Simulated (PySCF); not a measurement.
**BSiPH5Cl (SMILES [SiH3]PBCl) at CCSD(T)/3-21G**

What is the vertical ionisation energy of BSiPH5Cl at CCSD(T)/3-21G? Input form: a Python script.

Program for the calculation: PySCF 2.14.0.

## Step 1: The structure to begin with

BSiPH5Cl: 9 atoms, total charge 0, spin state singlet. As SMILES, `[SiH3]PBCl`. The shape is that of a GFN2-xTB optimisation. This is one conformer, not always the lowest.

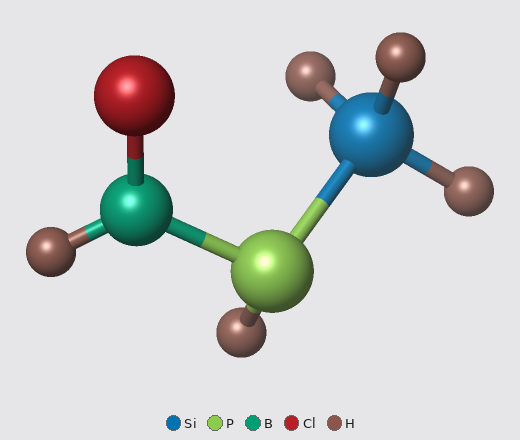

Viewed from a chosen angle; silicon blue, phosphorus green, boron teal, chlorine red, hydrogen brown.

## Step 2: A single-point energy at CCSD(T)/3-21G

Contents of run.py:

```python
# [SiH3]PBCl
from pyscf import gto, scf, cc

system = gto.Mole()
system.atom = '''
Si      -0.658860       0.617430      -1.200950
P        0.299070      -1.104550      -0.150170
B        0.940980      -0.450060       1.455940
Cl       2.033210       0.862250       1.437850
H       -1.343370       0.009620      -2.339890
H       -1.620790       1.340360      -0.361030
H        0.426310       1.505340      -1.609960
H       -0.806150      -1.799660       0.287260
H        0.729600      -0.980730       2.480950
'''
system.charge = 0
system.verbose = 4
system.basis = '3-21g'
system.max_memory = 1860
system.build()

mf = scf.RHF(system)
mf.conv_tol = 1e-10
mf.kernel()
if not mf.converged:
    mf = mf.newton().run(mf.mo_coeff, mf.mo_occ)

mycc = cc.CCSD(mf, frozen=16)
mycc.kernel()
e_t = mycc.ccsd_t()
energy = mycc.e_tot + e_t
print('Final energy', energy)
```

Run with:

```
$ OMP_NUM_THREADS=1 python run.py
```

What it wrote:

```text
PySCF version 2.14.0

[... 63 lines left out ...]
converged SCF energy = -1111.14469752488
[... 12 lines left out ...]
Init t2, MP2 energy = -1111.35913737498  E_corr(MP2) -0.214439850105374
[... 14 lines left out ...]
CCSD converged
[... 2 lines left out ...]
Final energy -1111.4092468268009
```

Run time: 3.6 s. Hardware: 1 thread of Arm Neoverse V1, shared host; peak memory 0.15 GiB.

## Step 3: The doublet cation, same level

Contents of input.xyz:

```xyz
9

Si    -0.658860     0.617430    -1.200950
P      0.299070    -1.104550    -0.150170
B      0.940980    -0.450060     1.455940
Cl     2.033210     0.862250     1.437850
H     -1.343370     0.009620    -2.339890
H     -1.620790     1.340360    -0.361030
H      0.426310     1.505340    -1.609960
H     -0.806150    -1.799660     0.287260
H      0.729600    -0.980730     2.480950
```

Contents of input.py:

```python
from pyscf import gto, scf, cc

mol = gto.M(
    atom='input.xyz',
    max_memory=1860,
    charge=1,
    basis='3-21g',
    spin=1,
    verbose=4,
)

mf = scf.UHF(mol)
mf.conv_tol = 1e-10
mf.kernel()
if not mf.converged:
    mf = mf.newton().run(mf.mo_coeff, mf.mo_occ)

mycc = cc.CCSD(mf, frozen=16)
mycc.kernel()
e_t = mycc.ccsd_t()
etot = mycc.e_tot + e_t
print(f'total energy: {etot:.8f} hartree')
```

Run with:

```
$ OMP_NUM_THREADS=1 python input.py
```

What it wrote:

```text
PySCF version 2.14.0

[... 105 lines left out ...]
converged SCF energy = -1110.8251625934  <S^2> = 0.75976373  2S+1 = 2.00974
[... 12 lines left out ...]
Init t2, MP2 energy = -0.203613077363616
[... 20 lines left out ...]
UCCSD converged
[... 2 lines left out ...]
total energy: -1111.08132187 hartree
```

Run time: 14 s. Hardware: 1 thread of Arm Neoverse V1, shared host; peak memory 0.25 GiB.

## Step 4: Results

At CCSD(T)/3-21G, 16 core orbitals frozen:

| quantity | value |
| --- | --- |
| singlet BSiPH5Cl: total energy | -1111.40925 Eh |
| singlet BSiPH5Cl: dipole moment (Hartree–Fock density) | 2.24 D |
| singlet BSiPH5Cl: HOMO energy (Hartree–Fock orbitals) | -9.87 eV |
| singlet BSiPH5Cl: LUMO energy (Hartree–Fock orbitals) | 1.78 eV |
| singlet BSiPH5Cl: HOMO–LUMO gap (Hartree–Fock orbitals) | 11.65 eV |
| singlet BSiPH5Cl: correlation energy (16 core orbitals frozen) | -264.5 mEh |
| singlet BSiPH5Cl: (T) correction | -6.29 mEh |
| singlet BSiPH5Cl: T1 diagnostic | 0.015 |
| doublet cation: total energy | -1111.08132 Eh |
| doublet cation: HOMO energy (Hartree–Fock orbitals) (highest over α and β) | -16.91 eV |
| doublet cation: LUMO energy (Hartree–Fock orbitals) (lowest over α and β) | -7.63 eV |
| doublet cation: correlation energy (16 core orbitals frozen) | -256.2 mEh |
| doublet cation: (T) correction | -6.25 mEh |
| doublet cation: ⟨S²⟩ of the reference determinant | 0.760 |
| doublet cation: T1 diagnostic | 0.023 |
| vertical ionisation energy (to the doublet cation) | 8.923 eV |

What this shows: Removing an electron at fixed nuclei costs 8.92 eV (206 kcal/mol). Mulliken charges (singlet BSiPH5Cl) of the mean-field density run from -0.19 on Cl4 to +0.79 on Si1; they depend strongly on the basis. The triples (singlet BSiPH5Cl) make up 2.4 % of the correlation energy. The triples (doublet cation) make up 2.4 % of the correlation energy.
